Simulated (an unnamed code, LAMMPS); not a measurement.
# Ca2+ triflate in trimethyl phosphate and a fluorinated ether (TTE) and ethyl methyl carbonate at 300 K (133 atoms): cheaper and dearer calculations compared, part 4 of 4

Aim: see how far forces, energy, pressure and gap of Ca2+ triflate in trimethyl phosphate and a fluorinated ether (TTE) and ethyl methyl carbonate at 300 K (133 atoms) move when the settings change, and what each change costs. A setting counts as converged where the r.m.s. difference of forces stays under 1 % of the r.m.s. force.

unnamed code; Kohn-Sham DFT, PBE+D3(BJ), PAW (set soft_2), plane waves.

The cell: 26 F, 25 C, 33 O, 38 H, 2 P, 6 S and 3 Ca. The network of contacts between molecules at the start is that of the classical potential that made the cell. The density was typed from a rule of thumb and may lie off the real one at this temperature. Sampling is at Γ alone, for a cell whose shortest periodic width is 12 Å.

So far. Step 6 (Spin polarised): Forces differ from the reference by 0.015 meV/Å r.m.s., 0.0016 % of their size. The run ended on the unpolarised solution; from a start without moments that doesn't show that none is preferred. Step 7 (Functional PBEsol+D3(BJ)): Forces differ from the reference by 156 meV/Å r.m.s., 16 % of their size; the pressure by -1.4 GPa and the gap by -0.011 eV.

## Step 9: The reference in detail

The comparisons rest on this run, so its electronic structure is set out here.

Neighbours are counted within 1.34 Å (H-C), 1.73 Å (O-C), 1.88 Å (O-S), 2.93 Å (O-Ca), 2.02 Å (O-P), 1.62 Å (F-C), 2.77 Å (F-Ca), 1.85 Å (C-C), 2.21 Å (C-S).

Length of the force by element and coordination:

| element | coordination | atoms | mean length of the force (eV/Å) | spread | least | most |
| --- | --- | --- | --- | --- | --- | --- |
| C | all | 25 | 2.12 | 0.745 | 0.778 | 3.61 |
| C | 3 | 2 | 1.00 | 0.227 | 0.778 | 1.23 |
| C | 4 | 23 | 2.22 | 0.694 | 1.16 | 3.61 |
| Ca | all | 3 | 0.721 | 0.174 | 0.491 | 0.913 |
| F | all | 26 | 1.11 | 0.422 | 0.358 | 2.12 |
| F | 1 | 25 | 1.13 | 0.423 | 0.358 | 2.12 |
| F | 2 | 1 | 0.731 | 0 | 0.731 | 0.731 |
| H | all | 38 | 1.08 | 0.608 | 0.352 | 3.06 |
| O | all | 33 | 1.61 | 0.794 | 0.188 | 3.51 |
| O | 1 | 5 | 1.38 | 0.535 | 0.475 | 2.00 |
| O | 2 | 28 | 1.65 | 0.825 | 0.188 | 3.51 |
| P | all | 2 | 1.41 | 0.241 | 1.17 | 1.65 |
| S | all | 6 | 2.81 | 0.772 | 1.40 | 3.66 |

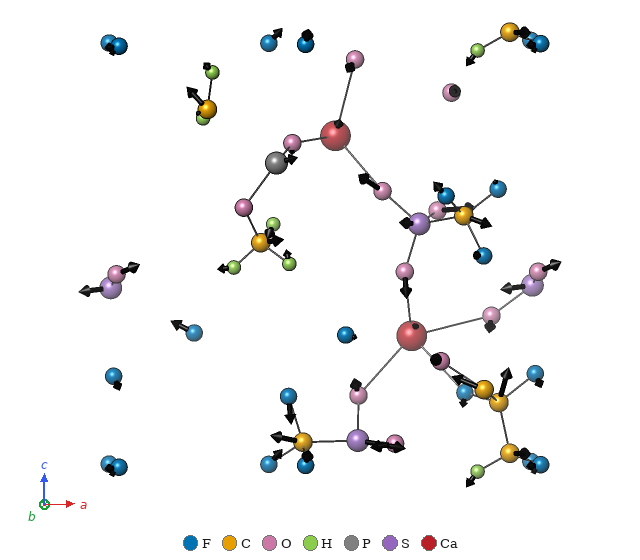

Forces as arrows; the longest in the cell is 3.66 eV/Å. Drawn is a slice 4 Å thick, seen along the normal of the ac plane. Bonds to atoms that aren't drawn are left out.

Löwdin charges by element and coordination (they lack the spilled electrons, 0.064 e an atom on average):

| element | coordination | atoms | mean charge (e) | spread | least | most |
| --- | --- | --- | --- | --- | --- | --- |
| C | all | 25 | 0.188 | 0.443 | -0.471 | 0.748 |
| C | 3 | 2 | 0.714 | 0.0098 | 0.704 | 0.724 |
| C | 4 | 23 | 0.142 | 0.433 | -0.471 | 0.748 |
| Ca | all | 3 | 1.74 | 0.0016 | 1.73 | 1.74 |
| F | all | 26 | -0.224 | 0.0202 | -0.268 | -0.190 |
| F | 1 | 25 | -0.222 | 0.0186 | -0.262 | -0.190 |
| F | 2 | 1 | -0.268 | 0 | -0.268 | -0.268 |
| H | all | 38 | 0.207 | 0.0209 | 0.173 | 0.245 |
| O | all | 33 | -0.656 | 0.208 | -0.864 | -0.237 |
| O | 1 | 5 | -0.688 | 0.129 | -0.765 | -0.432 |
| O | 2 | 28 | -0.650 | 0.219 | -0.864 | -0.237 |
| P | all | 2 | 2.14 | 0.0159 | 2.13 | 2.16 |
| S | all | 6 | 2.33 | 0.0215 | 2.29 | 2.36 |

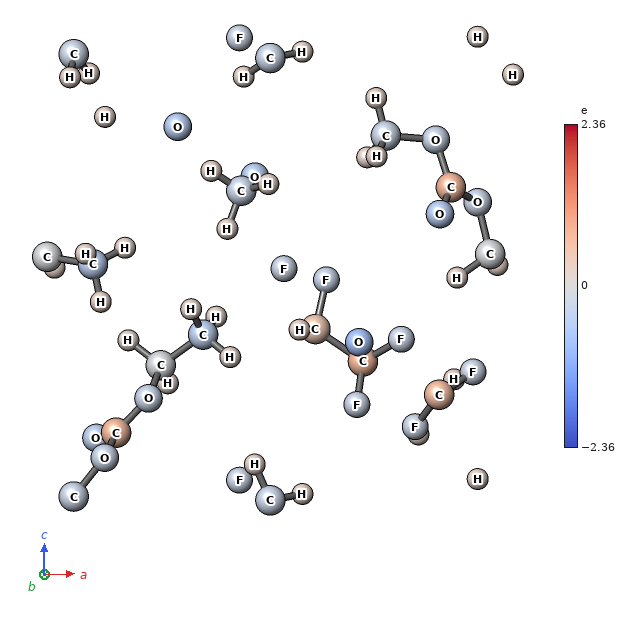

Atoms coloured by Löwdin charge. Drawn is a slice 4 Å thick, seen along the normal of the ac plane. Bonds to atoms that aren't drawn are left out.

States in the cell by windows of 1 eV, zero at the Fermi level; the larger projections on atomic orbitals stand beside the total:

| from (eV) | to (eV) | total | O p | F p | C p | H s | C s |
| --- | --- | --- | --- | --- | --- | --- | --- |
| -18 | -15 | 0.0 | 0.0 | 0.0 | 0.0 | 0.0 | 0.0 |
| -15 | -14 | 2.0 | 0.1 | 0.2 | 0.4 | 0.1 | 0.9 |
| -14 | -13 | 5.2 | 0.8 | 0.2 | 0.6 | 0.9 | 2.5 |
| -13 | -12 | 13.3 | 1.7 | 2.3 | 0.9 | 0.7 | 3.3 |
| -12 | -11 | 17.2 | 2.7 | 1.4 | 1.1 | 3.1 | 6.0 |
| -11 | -10 | 6.9 | 0.7 | 2.2 | 0.9 | 0.6 | 1.1 |
| -10 | -9 | 13.3 | 1.1 | 4.5 | 2.2 | 0.7 | 1.1 |
| -9 | -8 | 35.0 | 2.5 | 18.1 | 7.7 | 1.3 | 0.9 |
| -8 | -7 | 34.3 | 8.9 | 9.1 | 7.2 | 1.8 | 0.8 |
| -7 | -6 | 25.9 | 11.8 | 2.4 | 5.0 | 1.5 | 0.3 |
| -6 | -5 | 52.3 | 16.7 | 16.8 | 8.3 | 3.6 | 0.2 |
| -5 | -4 | 62.6 | 11.5 | 35.4 | 8.6 | 3.5 | 0.2 |
| -4 | -3 | 57.9 | 12.8 | 34.6 | 6.0 | 2.9 | 0.2 |
| -3 | -2 | 52.9 | 30.1 | 7.2 | 7.1 | 4.9 | 0.4 |
| -2 | -1 | 52.1 | 38.5 | 3.6 | 4.3 | 3.1 | 0.6 |
| -1 | 0 | 19.5 | 17.3 | 0.2 | 0.7 | 0.9 | 0.0 |
| 0 | 1 | 1.4 | 1.4 | 0.0 | 0.0 | 0.0 | 0.0 |
| 1 | 4 | 0.0 | 0.0 | 0.0 | 0.0 | 0.0 | 0.0 |
| 4 | 5 | 2.2 | 0.7 | 0.0 | 1.0 | 0.1 | 0.1 |

With fixed occupations the program's Fermi level is the highest filled level; weight inside the gap is the broadening of levels at its edges.

Between -26 and -18 eV lie 122 more states.

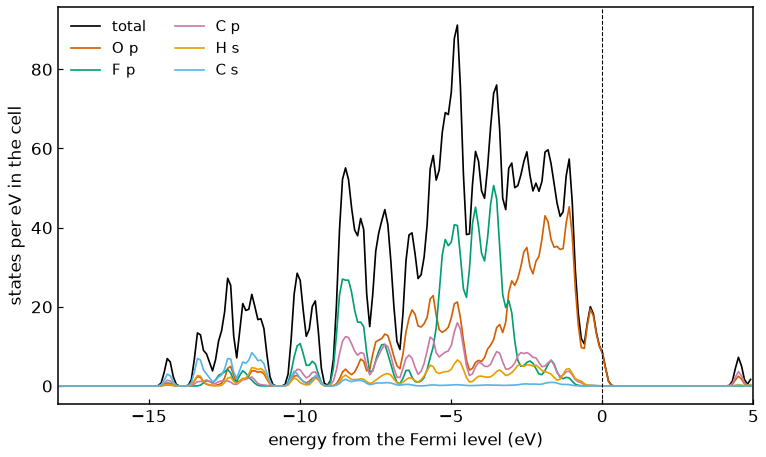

Total and projected density of states, with the broadening of the input.

Not all projections were asked for or kept, so they needn't add up to the total.

The levels nearest the highest filled one (over half full), pooled over k-points and spins:

| level less the highest filled one (eV) | occupation |
| --- | --- |
| -0.734 | 2 |
| -0.489 | 2 |
| -0.410 | 2 |
| -0.327 | 2 |
| -0.209 | 2 |
| 0 | 2 |
| 4.51 | 0 |
| 5.10 | 0 |
| 5.35 | 0 |
| 5.39 | 0 |
| 5.47 | 0 |
| 5.59 | 0 |

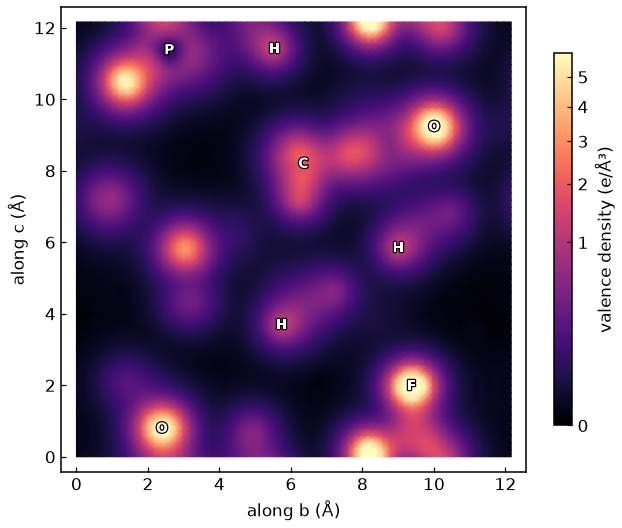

Valence density in the bc plane at fractional x = 0.406, with atoms of C and O and H and P and F within 0.2 Å of it. It is the smooth field of the valence electrons, not physical close to the nuclei. The colour scale is stretched toward low values.

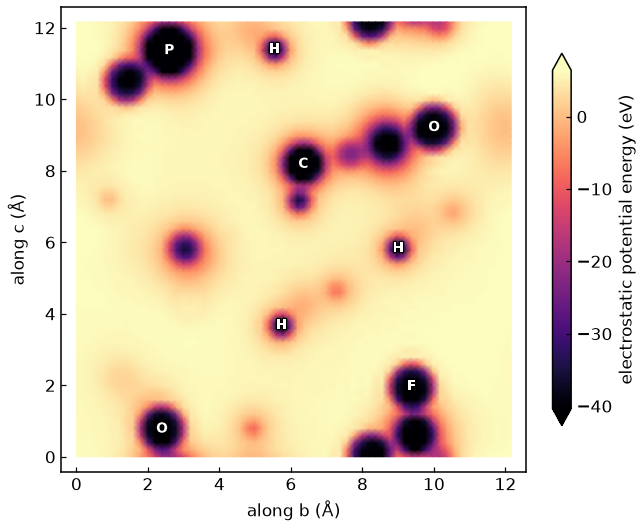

Electrostatic potential energy in the bc plane at fractional x = 0.406, with atoms of C and O and H and P and F within 0.2 Å of it. With pseudopotentials it is smooth inside the atoms' cores, unlike the true potential.

Mean Löwdin charges: C +0.19, Ca +1.74, F -0.22, H +0.21, O -0.66, P +2.14 e (they miss 1.4 % of the electrons, so they add up to more than the cell's charge).

## Step 10: Distances and neighbours

These statistics describe the geometry on which the runs were made.

Density 1.60 g/cm³, 13.52 Å³ an atom.

Pair distribution functions g(r), in bins of 0.2 Å:

| r (Å) | total | H-H | H-O | H-F | H-C | H-S | H-Ca |
| --- | --- | --- | --- | --- | --- | --- | --- |
| 1.00 | 1.62 | 0.00 | 0.00 | 0.00 | 15.10 | 0.00 | 0.00 |
| 1.20 | 1.05 | 0.00 | 0.00 | 0.00 | 8.80 | 0.00 | 0.00 |
| 1.40 | 2.54 | 0.00 | 0.00 | 0.00 | 0.00 | 0.00 | 0.00 |
| 1.60 | 0.48 | 1.44 | 0.00 | 0.00 | 0.00 | 0.00 | 0.00 |
| 1.80 | 0.87 | 8.91 | 0.00 | 0.00 | 0.00 | 0.00 | 0.00 |
| 2.00 | 0.58 | 0.00 | 3.03 | 0.72 | 0.70 | 0.00 | 0.00 |
| 2.20 | 0.97 | 0.41 | 1.12 | 0.15 | 1.58 | 0.00 | 0.00 |
| 2.40 | 1.11 | 2.22 | 0.49 | 0.77 | 0.52 | 0.00 | 0.00 |
| 2.60 | 1.14 | 0.59 | 0.83 | 1.20 | 0.65 | 0.00 | 0.00 |
| 2.80 | 0.83 | 0.63 | 1.09 | 1.19 | 0.48 | 0.00 | 0.00 |
| 3.00 | 0.89 | 1.27 | 0.56 | 1.20 | 0.66 | 0.00 | 0.00 |
| 3.20 | 0.69 | 0.67 | 0.61 | 0.84 | 0.82 | 0.30 | 0.00 |
| 3.40 | 0.82 | 0.42 | 0.99 | 0.87 | 0.84 | 0.00 | 1.05 |
| 3.60 | 0.95 | 0.92 | 0.84 | 0.88 | 0.64 | 0.74 | 0.99 |
| 3.80 | 0.89 | 0.83 | 0.59 | 0.80 | 1.11 | 0.87 | 0.45 |
| 4.00 | 1.02 | 1.24 | 1.21 | 1.26 | 1.46 | 0.38 | 1.17 |
| 4.20 | 0.98 | 1.64 | 0.74 | 1.11 | 1.58 | 0.53 | 0.36 |
| 4.40 | 0.96 | 1.19 | 1.01 | 0.79 | 0.97 | 0.64 | 0.00 |
| 4.60 | 1.07 | 1.22 | 0.68 | 1.06 | 1.27 | 1.04 | 0.57 |
| 4.80 | 1.13 | 1.50 | 1.12 | 1.14 | 1.67 | 0.82 | 1.64 |
| 5.00 | 1.06 | 1.22 | 1.12 | 0.93 | 1.02 | 0.75 | 0.26 |
| 5.20 | 1.11 | 1.14 | 1.02 | 0.99 | 1.29 | 1.74 | 1.15 |
| 5.40 | 1.09 | 0.88 | 1.10 | 0.96 | 1.17 | 1.08 | 1.08 |
| 5.60 | 1.04 | 1.04 | 1.00 | 1.04 | 1.01 | 1.40 | 1.00 |
| 5.80 | 1.03 | 1.12 | 0.90 | 1.01 | 1.05 | 0.55 | 0.55 |
| 6.00 | 1.04 | 0.83 | 1.07 | 1.37 | 0.91 | 0.96 | 0.00 |

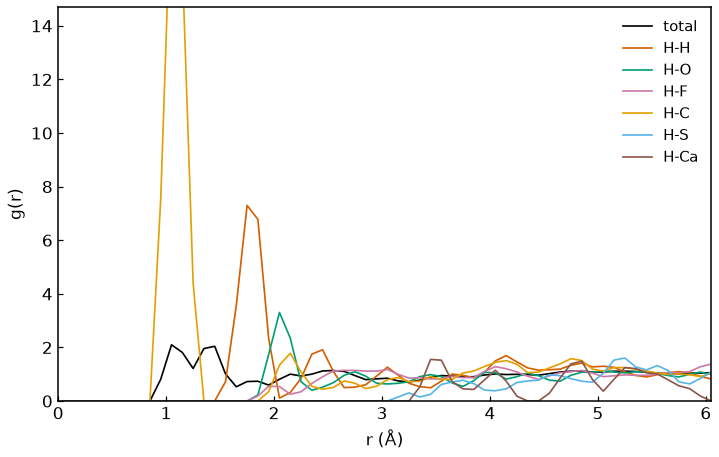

Pair distribution functions, lightly smoothed, with peaks cut at 14.

Bonds by pair of elements; cutoffs follow the first minimum of g(r), held within bounds set by covalent radii, and pairs that aren't listed don't count as bonded:

| pair A-B | cutoff (Å) | bonds | mean length (Å) | spread (Å) | shortest (Å) | B about A | A about B |
| --- | --- | --- | --- | --- | --- | --- | --- |
| H-C | 1.34 | 38 | 1.09 | 0.034 | 1.02 | 1 | 1.52 |
| O-C | 1.73 | 18 | 1.39 | 0.073 | 1.21 | 0.545 | 0.72 |
| O-S | 1.88 | 18 | 1.45 | 0.019 | 1.43 | 0.545 | 3 |
| O-Ca | 2.93 | 17 | 2.39 | 0.077 | 2.25 | 0.515 | 5.67 |
| O-P | 2.02 | 8 | 1.58 | 0.052 | 1.49 | 0.242 | 4 |
| F-C | 1.62 | 26 | 1.37 | 0.023 | 1.32 | 1 | 1.04 |
| F-Ca | 2.77 | 1 | 2.38 | 0 | 2.38 | 0.038 | 0.333 |
| C-C | 1.85 | 5 | 1.52 | 0.028 | 1.50 | 0.4 | 0.4 |
| C-S | 2.21 | 6 | 1.85 | 0.042 | 1.78 | 0.24 | 1 |

How many atoms have how many bonded neighbours:

| element | mean | 1 | 2 | 3 | 4 | 6 |
| --- | --- | --- | --- | --- | --- | --- |
| C | 3.92 | 0 | 0 | 2 | 23 | 0 |
| Ca | 6 | 0 | 0 | 0 | 0 | 3 |
| F | 1.04 | 25 | 1 | 0 | 0 | 0 |
| H | 1 | 38 | 0 | 0 | 0 | 0 |
| O | 1.85 | 5 | 28 | 0 | 0 | 0 |
| P | 4 | 0 | 0 | 0 | 2 | 0 |
| S | 4 | 0 | 0 | 0 | 6 | 0 |

Counting bonds as in the table, 92 % of C atoms have 4, all Ca atoms have 6, 96 % of F atoms have 1 and all H atoms have 1 bonded neighbour.

A closer look about S124, which bears the longest force: 17 atoms, nearest first, numbered in the order of the input, with positions taken from that point.

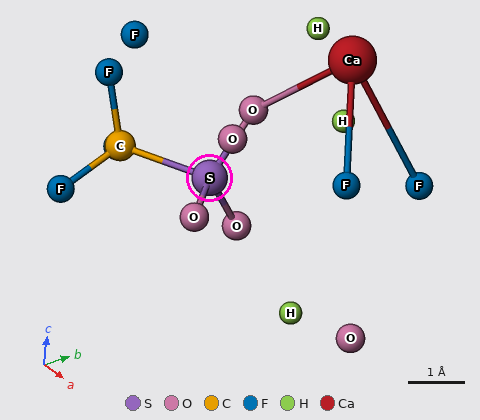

The atoms of the table, within 3.8 Å (arrows a, b, c point along x, y, z); some may hide others; the central atom is ringed.

| atom | x | y | z | distance (Å) | bonds | Löwdin charge (e) | Fx | Fy | Fz (eV/Å) |
| --- | --- | --- | --- | --- | --- | --- | --- | --- | --- |
| S124 | 0.00 | 0.00 | 0.00 | 0.00 | 4 | 2.32 | 3.09 | -1.91 | -0.40 |
| O123 | -0.03 | 0.77 | -1.22 | 1.45 | 2 | -0.80 | -0.38 | 0.78 | -0.78 |
| O126 | 0.07 | 0.78 | 1.23 | 1.46 | 2 | -0.84 | -0.18 | 0.98 | 0.90 |
| O125 | 1.00 | -1.10 | 0.00 | 1.48 | 1 | -0.76 | -1.44 | 0.85 | -0.32 |
| C127 | -1.64 | -0.79 | 0.03 | 1.82 | 4 | 0.64 | -2.19 | -0.94 | 0.54 |
| F129 | -2.06 | -0.88 | 1.36 | 2.62 | 1 | -0.23 | 0.16 | -0.08 | -1.74 |
| F130 | -2.57 | -0.07 | -0.67 | 2.66 | 1 | -0.21 | 0.73 | -0.30 | 0.87 |
| F128 | -1.65 | -2.05 | -0.53 | 2.68 | 1 | -0.22 | 0.26 | 1.12 | 0.80 |
| H52 | -0.29 | 3.22 | 0.15 | 3.24 | 1 | 0.19 | 0.19 | 0.67 | 0.39 |
| F11 | 3.13 | 0.57 | 1.31 | 3.44 | 2 | -0.27 | -0.09 | 0.16 | -0.71 |
| H18 | 3.41 | -0.64 | -0.86 | 3.57 | 1 | 0.24 | -0.67 | -0.19 | -0.89 |
| O7 | 2.29 | -1.50 | 2.41 | 3.65 | 2 | -0.34 | -0.56 | -1.41 | 0.27 |
| F3 | -0.47 | -1.72 | 3.20 | 3.67 | 1 | -0.23 | 0.38 | -0.11 | -0.10 |
| Ca133 | 1.67 | 1.62 | 2.87 | 3.69 | 6 | 1.73 | 0.15 | 0.37 | 0.29 |
| F122 | 2.32 | 2.94 | 0.24 | 3.76 | 1 | -0.20 | -0.03 | -0.36 | -0.68 |
| H51 | -1.25 | 3.20 | 1.58 | 3.78 | 1 | 0.24 | 0.18 | -0.11 | 1.24 |
| O118 | 2.79 | 1.34 | -2.25 | 3.83 | 1 | -0.73 | 0.43 | 1.55 | -0.01 |

The column of bonds counts only the pairs H-C within 1.34 Å, O-C within 1.73 Å, O-S within 1.88 Å, O-Ca within 2.93 Å, O-P within 2.02 Å, F-C within 1.62 Å, F-Ca within 2.77 Å, C-C within 1.85 Å, C-S within 2.21 Å; other neighbours, such as metal atoms beside each other in a compound, aren't counted, and periodic images can show an atom twice.

## Step 11: Summary of results

| Quantity | Value |
| --- | --- |
| free energy per atom | -443.4915 eV/atom |
| pressure | 0.8306 GPa |
| r.m.s. force component | 0.9823 eV/Å |
| gap (highest filled to lowest empty level) | 4.514 eV |
| wall time of the 5 DFT runs | 6 min |

**Reading.** Tightening the reference moves its forces by 5.0e-4 % with the preset high at the same cutoff, within the tolerance. No finished run tests a higher cutoff or a denser k-mesh on its own, so convergence there is open. The change to functional PBEsol+D3(BJ) moves the forces by 156 meV/Å r.m.s. (16 %). Left aside here: spin polarised (0.015 meV/Å).

In the run with charge -1 (smearing 0.025 eV, spin polarised): the moment of 0.46 μB falls short of a whole electron because smearing spreads the odd electron over both spins. In the reference run: the highest filled and lowest empty levels differ by 4.51 eV (at Γ alone); a semilocal functional tends to put such gaps too low. In a disordered cell it changes from sample to sample and from frame to frame. Counting bonds as in the table, 92 % of C atoms have 4, all Ca atoms have 6, 96 % of F atoms have 1 and all H atoms have 1 bonded neighbour.

**Limits.** In the spin-polarised runs the search for a state of lower energy was switched off. The force components of 0.98 eV/Å r.m.s. reflect the temperature of the frame as well as the gap between the generating potential and DFT, above all in bond lengths inside molecules. The pressure of a single frame lacks the kinetic term. Charged cells carry a uniform neutralising background, with no correction for images.

Wall times in the study that this comes from, which may hold more runs than are used here (Ca3P2H38C25S6O33F26, 133 atoms), on shared hosts:

| program | run | level | charge | k-mesh | cutoff | hardware | runs | wall time |
| --- | --- | --- | --- | --- | --- | --- | --- | --- |
| unnamed code | SCF and DOS | PBE+D3(BJ) | 0 | 1×1×1 | 420 eV | 4 threads of Arm Neoverse V1 | 2 | 55 to 56 s each |
| unnamed code | SCF and DOS | PBE+D3(BJ), spin-polarised | -1 | 1×1×1 | 420 eV | 4 threads of Arm Neoverse V1 | 1 | 2.2 min |
| unnamed code | SCF and DOS | PBE+D3(BJ), spin-polarised | 0 | 1×1×1 | 420 eV | 4 threads of Arm Neoverse V1 | 1 | 72 s |
| unnamed code | SCF and DOS | PBEsol+D3(BJ) | 0 | 1×1×1 | 420 eV | 4 threads of Arm Neoverse V1 | 1 | 47 s |

[Hosts, paths, dates, database ids (printed as entryN), source tags and the programs' standing remarks are cut or masked in the printed files.]
